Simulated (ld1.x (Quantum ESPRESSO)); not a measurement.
# A TM potential for V, from input to tests

Task: generate the file, and judge it by its errors in other configurations, its logarithmic derivatives, its ghosts and its cutoff.

Program: ld1.x (Quantum ESPRESSO) 7.5. Reference atom: PBEsol, scalar-relativistic, spherical and spin-unpolarised. All values are calculated.

### 1 The atom and the settings

The settings as typed:

```json
{
  "element": "vanadium (V, Z = 23)",
  "type": "norm-conserving Troullier–Martins (Kleinman–Bylander form)",
  "frozen core": "[Ar]",
  "valence charge": "5",
  "reference configuration": "3d3 4s2 4p0",
  "partial waves": "4s (bound): rc 2.25 bohr; 4p (bound, empty): rc 3.55 bohr; 3d (bound): rc 1.20 bohr",
  "local potential": "the d channel",
  "core correction": "not asked for"
}
```

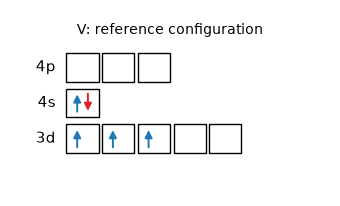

The outer shells as boxes. The arrows follow Hund's rule for the drawing; the calculation itself is spin-unpolarised.

An earlier all-electron run gives the scale for the radii.

All-electron outer shells of the reference configuration (PBEsol, scalar-relativistic, ld1.x):

```tsv
shell	level (eV)	outermost node (bohr)	outermost maximum (bohr)
3s	-70.03	0.38	0.82
3p	-43.95	0.35	0.84
3d	-5.18	–	0.90
4s	-4.72	1.17	2.76
4p	-1.43	1.30	3.63
```

### 2 Generation

Contents of V.in:

```
 &input
   title='V', zed=23., rel=1, dft='PBESOL', iswitch=3,
   config='[Ar] 3d3 4s2 4p0',
   nld=3, rlderiv=3.85, eminld=-2.0, emaxld=5.0, deld=0.02
 /
 &inputp
   pseudotype=2, tm=.true., lloc=2,
   nlcc=.false.,
   file_pseudopw='V.UPF', file_wfcaegen='ae.wfc', file_wfcncgen='nc.wfc', file_beta='beta', file_chi='chi'
 /
3
4S  1  0   2.00   0.00  2.25  2.25  0.0
4P  2  1   0.00   0.00  3.55  3.55  0.0
3D  3  2   3.00   0.00  1.20  1.20  0.0
 &test
   configts(1)='3d3 4s2 4p0'
 /
```

Run with:

```bash
$ ld1.x < V.in > V.out
```

What the program wrote to V.out (without the banner and most projector matrices):

```text
     Program LD1 v.7.5
     --------------------------- All-electron run ----------------------------

     V
     scalar relativistic calculation

     atomic number is 23.00
     dft =PBESOL   lsd =0 sic =0 latt =0  beta=0.20 tr2=1.0E-14
     Exchange-correlation= PBESOL
                           (   1   4  10   8   0   0   0)
     mesh =1181 r(mesh) = 100.93793 a.u. xmin = -7.00 dx = 0.01250
     1 Ry =  13.60569312 eV, c = 137.03599908

     n l     nl                  e(Ry)          e(Ha)          e(eV)
     1 0     1S 1( 2.00)      -393.8337      -196.9169     -5358.3810
     2 0     2S 1( 2.00)       -44.2380       -22.1190      -601.8891
     2 1     2P 1( 6.00)       -36.9544       -18.4772      -502.7899
     3 0     3S 1( 2.00)        -5.1474        -2.5737       -70.0346
     3 1     3P 1( 6.00)        -3.2300        -1.6150       -43.9468
     3 2     3D 1( 3.00)        -0.3810        -0.1905        -5.1837
     4 0     4S 1( 2.00)        -0.3466        -0.1733        -4.7157
     4 1     4P 1( 0.00)        -0.1048        -0.0524        -1.4254

     final scf error:  4.9E-15 reached in  28 iterations

     Etot =   -1895.971570 Ry,    -947.985785 Ha,  -25796.007356 eV

     Ekin =    1913.287696 Ry,     956.643848 Ha,   26031.605244 eV
     Encl =   -4514.877961 Ry,   -2257.438980 Ha,  -61428.044020 eV
     Eh   =     793.754128 Ry,     396.877064 Ha,   10799.575083 eV
     Exc  =     -88.135434 Ry,     -44.067717 Ha,   -1199.143662 eV

     normalization and overlap integrals

     s(1S/1S) =  1.000000  <r> =   0.0665  <r2> =    0.0059  r(max) =   0.0435
     s(2S/2S) =  1.000000  <r> =   0.3085  <r2> =    0.1125  r(max) =   0.2565
     s(2P/2P) =  1.000000  <r> =   0.2743  <r2> =    0.0927  r(max) =   0.2074
     s(3S/3S) =  1.000000  <r> =   0.9493  <r2> =    1.0402  r(max) =   0.8204
     s(3P/3P) =  1.000000  <r> =   1.0173  <r2> =    1.2210  r(max) =   0.8411
     s(3D/3D) =  1.000000  <r> =   1.4493  <r2> =    2.8542  r(max) =   0.8954
     s(4S/4S) =  1.000000  <r> =   3.3373  <r2> =   12.8724  r(max) =   2.7580
     s(4P/4P) =  1.000000  <r> =   4.6680  <r2> =   25.8837  r(max) =   3.6310

     ------------------------ End of All-electron run ------------------------

     --------------------- Generating NC pseudopotential ---------------------

      Generating local pot.: lloc=2, matching radius rcloc =   1.2000

      Wfc   4S  rcut= 2.258  Using Troullier-Martins method

      Wfc   4P  rcut= 3.541  Using Troullier-Martins method

     ------------------- End of pseudopotential generation -------------------

     [... the all-electron block is printed once more ...]


     Computing logarithmic derivative in   3.84116
     Message from routine run_pseudo:
     Warning: convergence not achieved
     Computing logarithmic derivative in   3.84116
     Computing the partial wave expansion
     R is outside the sphere for l=    0 j= 0.00
     R is outside the sphere for l=    1 j= 0.00
       no projector for channel:   2

     ---------------------- Testing the pseudopotential ----------------------

     V
     scalar relativistic calculation

     atomic number is 23.00   valence charge is  5.00
     dft =PBESOL   lsd =0 sic =0 latt =0  beta=0.20 tr2=1.0E-14
     mesh =1181 r(mesh) = 100.93793 xmin = -7.00 dx = 0.01250

     n l     nl             e AE (Ry)        e PS (Ry)    De AE-PS (Ry)
     3 2     3D   1( 3.00)       -0.38100       -0.38099       -0.00001
     1 0     4S   1( 2.00)       -0.34660       -0.34660        0.00000
     2 1     4P   1( 0.00)       -0.10476       -0.10476        0.00000

     eps = 3.5E-12  iter =201

     Etot =   -1895.971570 Ry,    -947.985785 Ha,  -25796.007356 eV
     Etotps =   -11.838109 Ry,      -5.919054 Ha,    -161.065676 eV

     Ekin =      25.174953 Ry,      12.587476 Ha,     342.522678 eV
     Encl =     -45.612987 Ry,     -22.806493 Ha,    -620.596300 eV
     Ehrt =      10.924063 Ry,       5.462032 Ha,     148.629450 eV
     Ecxc =      -3.064503 Ry,      -1.532252 Ha,     -41.694691 eV
     Epseu=       0.740366 Ry,       0.370183 Ha,      10.073186 eV

     ---------------------- End of pseudopotential test ----------------------
```

It took 1.9 s on 1 thread of Neoverse-V2, shared host. (Generation and the later configuration tests together.)

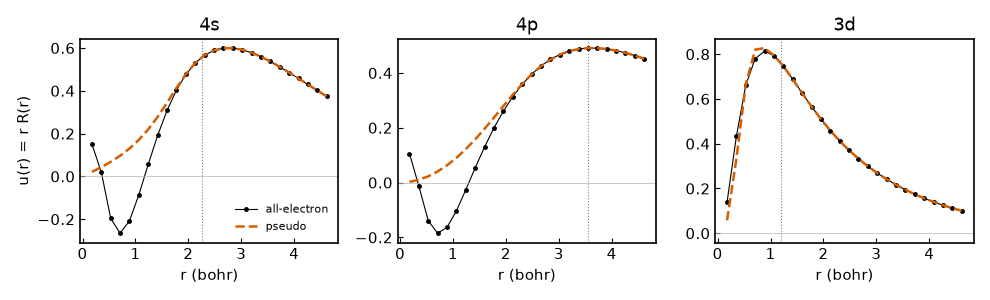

All-electron and pseudo partial waves (4s, 4p, 3d), with the matching radii dotted. The curves join 26 sampled radii, too few to resolve the innermost nodes.

### 3 Testing the new file in other configurations

Contents of V.test.in:

```
 &input
   title='V', zed=23., rel=1, dft='PBESOL', iswitch=2,
   config='[Ar] 3d3 4s2 4p0'
 /
 &test
   file_pseudo='V.UPF', nconf=8,
   configts(1)='3d3 4s2 4p0',
   configts(2)='3d3 4s1 4p0',
   configts(3)='3d3 4s0 4p0',
   configts(4)='3d2 4s0 4p0',
   configts(5)='3d3.5 4s1.5 4p0',
   configts(6)='3d3 4s0 4p1',
   configts(7)='3d1 4s0 4p0',
   configts(8)='3d2 4s2 4p1'
 /
```

Run with:

```bash
$ ld1.x < V.test.in > V.test.out
```

V.test.out, the pseudopotential blocks, each with the warnings that came before it:

```text
     Warning: convergence not achieved
     ---------------------- Testing the pseudopotential ----------------------

     V
     scalar relativistic calculation

     atomic number is 23.00   valence charge is  5.00
     dft =PBESOL   lsd =0 sic =0 latt =0  beta=0.20 tr2=1.0E-14
     mesh =1181 r(mesh) = 100.93793 xmin = -7.00 dx = 0.01250

     n l     nl             e AE (Ry)        e PS (Ry)    De AE-PS (Ry)
     3 2     3D   1( 3.00)       -0.38100       -0.38099       -0.00001
     1 0     4S   1( 2.00)       -0.34660       -0.34660        0.00000
     2 1     4P   1( 0.00)       -0.10476       -0.10476        0.00000

     eps = 2.1E-12  iter =201

     Etot =   -1895.971570 Ry,    -947.985785 Ha,  -25796.007356 eV
     Etotps =   -11.838109 Ry,      -5.919054 Ha,    -161.065676 eV

     Ekin =      25.174953 Ry,      12.587476 Ha,     342.522678 eV
     Encl =     -45.612987 Ry,     -22.806493 Ha,    -620.596300 eV
     Ehrt =      10.924063 Ry,       5.462032 Ha,     148.629450 eV
     Ecxc =      -3.064503 Ry,      -1.532252 Ha,     -41.694691 eV
     Epseu=       0.740366 Ry,       0.370183 Ha,      10.073186 eV

     ---------------------- End of pseudopotential test ----------------------

     Warning: convergence not achieved
     ---------------------- Testing the pseudopotential ----------------------

     V
     [...]
     n l     nl             e AE (Ry)        e PS (Ry)    De AE-PS (Ry)
     3 2     3D   1( 3.00)       -0.93007       -0.92505       -0.00502  !
     1 0     4S   1( 1.00)       -0.80127       -0.80142        0.00015
     2 1     4P   1( 0.00)       -0.50029       -0.50120        0.00091

     eps = 1.1E-12  iter =201

     Etot =   -1895.401986 Ry,    -947.700993 Ha,  -25788.257764 eV
     Etotps =   -11.268285 Ry,      -5.634142 Ha,    -153.312825 eV
     dEtot_ae =       0.569584 Ry
     dEtot_ps =       0.569824 Ry,   Delta E=      -0.000240 Ry

     [...]
     ---------------------- End of pseudopotential test ----------------------

     Warning: n=2, l=1 expected 0 nodes, found 1
     ---------------------- Testing the pseudopotential ----------------------

     V
     [...]
     n l     nl             e AE (Ry)        e PS (Ry)    De AE-PS (Ry)
     3 2     3D   1( 3.00)       -1.56314       -1.54708       -0.01605  !
     1 0     4S   1( 0.00)       -1.29150       -1.27739       -0.01411  !
     2 1     4P   1( 0.00)       -0.93631       -0.93631        0.00000

     eps = 7.8E-15  iter = 23

     Etot =   -1894.358087 Ry,    -947.179044 Ha,  -25774.054802 eV
     Etotps =   -10.228319 Ry,      -5.114160 Ha,    -139.163371 eV
     dEtot_ae =       1.613483 Ry
     dEtot_ps =       1.609790 Ry,   Delta E=       0.003693 Ry

     [...]
     ---------------------- End of pseudopotential test ----------------------

     Warning: n=1, l=0 expected 0 nodes, found 1
     ---------------------- Testing the pseudopotential ----------------------

     V
     [...]
     n l     nl             e AE (Ry)        e PS (Ry)    De AE-PS (Ry)
     3 2     3D   1( 2.00)       -2.71285       -2.72131        0.00846  !
     1 0     4S   1( 0.00)       -2.01921       -2.01921        0.00000
     2 1     4P   1( 0.00)       -1.58483       -1.58483        0.00000

     eps = 9.0E-15  iter = 21

     Etot =   -1892.237664 Ry,    -946.118832 Ha,  -25745.204971 eV
     Etotps =    -8.113530 Ry,      -4.056765 Ha,    -110.390195 eV
     dEtot_ae =       3.733906 Ry
     dEtot_ps =       3.724579 Ry,   Delta E=       0.009327 Ry

     [...]
     ---------------------- End of pseudopotential test ----------------------

     Warning: convergence not achieved
     ---------------------- Testing the pseudopotential ----------------------

     V
     [...]
     n l     nl             e AE (Ry)        e PS (Ry)    De AE-PS (Ry)
     3 2     3D   1( 3.50)       -0.26637       -0.26212       -0.00426
     1 0     4S   1( 1.50)       -0.31267       -0.31503        0.00236
     2 1     4P   1( 0.00)       -0.08798       -0.08954        0.00155

     eps = 1.8E-12  iter =201

     Etot =   -1895.967749 Ry,    -947.983874 Ha,  -25795.955359 eV
     Etotps =   -11.832417 Ry,      -5.916209 Ha,    -160.988240 eV
     dEtot_ae =       0.003822 Ry
     dEtot_ps =       0.005691 Ry,   Delta E=      -0.001870 Ry

     [...]
     ---------------------- End of pseudopotential test ----------------------

     ---------------------- Testing the pseudopotential ----------------------

     V
     [...]
     n l     nl             e AE (Ry)        e PS (Ry)    De AE-PS (Ry)
     3 2     3D   1( 3.00)       -1.01555       -1.01003       -0.00552  !
     1 0     4S   1( 0.00)       -0.85253       -0.85023       -0.00230
     2 1     4P   1( 1.00)       -0.54883       -0.54856       -0.00026

     eps = 9.9E-15  iter = 23

     Etot =   -1895.099578 Ry,    -947.549789 Ha,  -25784.143292 eV
     Etotps =   -10.967197 Ry,      -5.483599 Ha,    -149.216321 eV
     dEtot_ae =       0.871993 Ry
     dEtot_ps =       0.870912 Ry,   Delta E=       0.001081 Ry

     [...]
     ---------------------- End of pseudopotential test ----------------------

     ---------------------- Testing the pseudopotential ----------------------

     V
     [...]
     n l     nl             e AE (Ry)        e PS (Ry)    De AE-PS (Ry)
     3 2     3D   1( 1.00)       -4.05300       -4.07437        0.02137  !
     1 0     4S   1( 0.00)       -2.84595       -2.84595        0.00000
     2 1     4P   1( 0.00)       -2.33985       -2.33985        0.00000

     eps = 7.1E-15  iter = 10

     Etot =   -1888.869164 Ry,    -944.434582 Ha,  -25699.374191 eV
     Etotps =    -4.725142 Ry,      -2.362571 Ha,     -64.288832 eV
     dEtot_ae =       7.102407 Ry
     dEtot_ps =       7.112967 Ry,   Delta E=      -0.010560 Ry

     [...]
     ---------------------- End of pseudopotential test ----------------------

     BEWARE! Errors in PS-KS equations
     Warning: n=3, l=2 expected 0 nodes, found 1
     ---------------------- Testing the pseudopotential ----------------------

     V
     [...]
     n l     nl             e AE (Ry)        e PS (Ry)    De AE-PS (Ry)
     3 2     3D   1( 2.00)       -0.78132       -1.20705        0.42573  !
     1 0     4S   1( 2.00)       -0.48245       -0.66110        0.17865  !
     2 1     4P   1( 1.00)       -0.19014       -0.19014        0.00000

     eps = 3.3E-16  iter = 34

     Etot =   -1895.545078 Ry,    -947.772539 Ha,  -25790.204636 eV
     Etotps =    -3.926449 Ry,      -1.963224 Ha,     -53.422060 eV
     dEtot_ae =       0.426492 Ry
     dEtot_ps =       7.911660 Ry,   Delta E=      -7.485168 Ry

     [...]
     ---------------------- End of pseudopotential test ----------------------
```

1 test gave no usable energy difference (3d2 4s2 4p1).

Energies count from the reference configuration 3d3 4s2 4p0; the error is all-electron less pseudo. A star marks tests that logged a warning.

```tsv
valence configuration	charge	ΔE all-electron (eV)	error AE − PS (meV)
3d3 4s1 4p0 *	+1	7.750	-3.3
3d3 4s0 4p0 *	+2	21.953	+50
3d2 4s0 4p0 *	+3	50.802	+127
3d3.5 4s1.5 4p0 *	0	0.052	-25
3d3 4s0 4p1	+1	11.864	+15
3d1 4s0 4p0	+4	96.633	-144
```

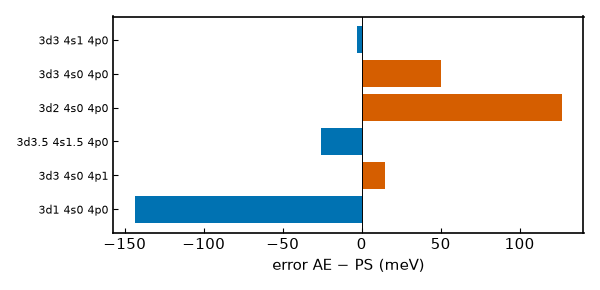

Error of the potential in each test configuration.

### 4 Does it scatter like the atom?

Taken from the files of the generation run. The phase is arctan(r·u′/u) with u = r·R, unwrapped, with energies in Ry. A pole is an energy at which the radial function vanishes at the test radius. The pseudo phase is shifted by a multiple of π to meet the all-electron one at the reference energy. Levels narrower than the energy grid can be missing from the poles. The last column is the largest difference on the grid between −1 and +1 Ry.

| channel | radius (bohr) | reference (Ry) | poles AE | poles PS | window around the reference with phases within 0.05 rad (Ry) | largest difference near zero (rad) |
| --- | --- | --- | --- | --- | --- | --- |
| s | 3.84 | -0.35 | 0.15, 3.57 | 0.14, 1.48, 4.31 | below 0.7 | 0.141 |
| p | 3.84 | -0.10 | 0.71, 4.20 | 0.68, 3.17 | below 1.3 | 0.015 |
| d | 3.84 | -0.38 | -0.34, 1.74 | -0.34, 1.75 | below 3.0 | 0.010 |

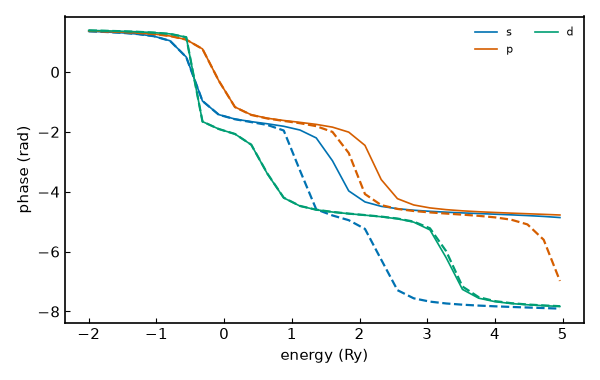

Phases by channel: all-electron solid, pseudo dashed.

### 5 Plane-wave convergence, by spherical Bessel functions

This step uses the generator's waves and projectors in a separate script. Basis: spherical Bessel functions vanishing at 20 bohr, q² up to the cutoff; potential fixed at the reference.

All-electron valence levels (Ry): 4s -0.3466, 4p -0.1048, 3d -0.3810. The lowest levels of each channel (Ry) by cutoff; the last column sums, over occupied levels, occupation times the distance from the level at 400 Ry. A positive value at high cutoff is not a bound level.

| cutoff (Ry) | s #1 | s #2 | p #1 | p #2 | d #1 | f #1 | Σ f·Δε (mRy) |
| --- | --- | --- | --- | --- | --- | --- | --- |
| 8 | -4.9988 | -0.3424 | -0.1047 | 0.0451 | 0.0452 | 0.1074 | 1287.1 |
| 12 | -9.3900 | -0.3452 | -0.1048 | 0.0450 | 0.0429 | 0.1074 | 1274.5 |
| 21 | -14.9817 | -0.3464 | -2.4409 | -0.1047 | 0.0355 | 0.1074 | 1249.7 |
| 30 | -17.2366 | -0.3465 | -4.7761 | -0.1047 | 0.0207 | 0.1074 | 1205.2 |
| 45 | -19.1700 | -0.3466 | -7.0244 | -0.1047 | -0.0669 | 0.1074 | 942.4 |
| 55 | -19.7132 | -0.3466 | -7.6980 | -0.1047 | -0.1659 | 0.1074 | 645.1 |
| 80 | -20.0159 | -0.3466 | -8.4404 | -0.1047 | -0.3189 | 0.1074 | 186.4 |
| 100 | -20.0461 | -0.3466 | -8.5505 | -0.1047 | -0.3680 | 0.1074 | 39.1 |
| 120 | -20.0474 | -0.3466 | -8.5667 | -0.1047 | -0.3791 | 0.1074 | 5.7 |
| 140 | -20.0482 | -0.3466 | -8.5678 | -0.1047 | -0.3808 | 0.1074 | 0.5 |
| 180 | -20.0504 | -0.3466 | -8.5683 | -0.1047 | -0.3809 | 0.1074 | 0.3 |
| 400 | -20.0511 | -0.3466 | -8.5693 | -0.1047 | -0.3810 | 0.1074 | 0.0 |

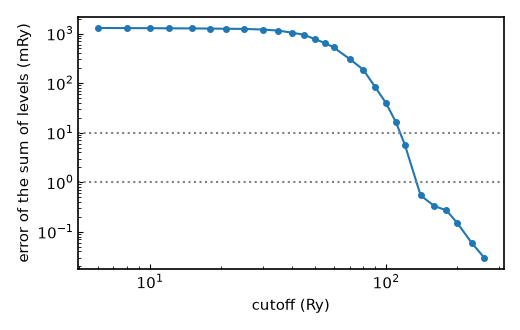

Occupation-weighted error of the valence levels against the cutoff; the dotted lines mark 10 and 1 mRy.

The sum stays within 10 mRy from 120 Ry and within 1 mRy from 140 Ry. The sum leaves out empty levels, which can need more. Ghost test: ghost states, bound below the all-electron valence or empty levels of the same l: s at -272.8 eV, p at -116.6 eV.

### 6 Summary of results

| quantity | value |
| --- | --- |
| cutoffs for 10 and 1 mRy, occupied levels | 120 Ry and 140 Ry |
| bound ghosts | s at -272.81 eV, p at -116.59 eV |
| largest test error (AE − PS) | -144 meV, for 3d1 4s0 4p0 (1 test unsolved) |
| largest phase difference near zero energy, channels read | 0.141 rad |

It has a bound ghost (s, p), a state that the atom doesn't have, and that rules the file out. The worst unpolarised test, 3d1 4s0 4p0, is off by 144 meV on 96.6 eV; by total energies transferability rates as fair for so large an energy. That test lies far up in energy; among those under 40 eV, nearer to bonding, the largest error is 50 meV. Of the tests 1 gave no usable energy difference, which is a warning in itself. The potential is hard: the looser tolerance needs 120 Ry. The slowest occupied level is 3d: taken alone it needs 140 Ry to come within 1 mRy, against 15 Ry for 4s. Of the channels read, s scatters worst near zero energy, by up to 0.14 rad. The pseudo curves have a pole with no partner nearby in the atom's: s at 1.48 Ry. At positive energy that is a spurious or a displaced resonance.
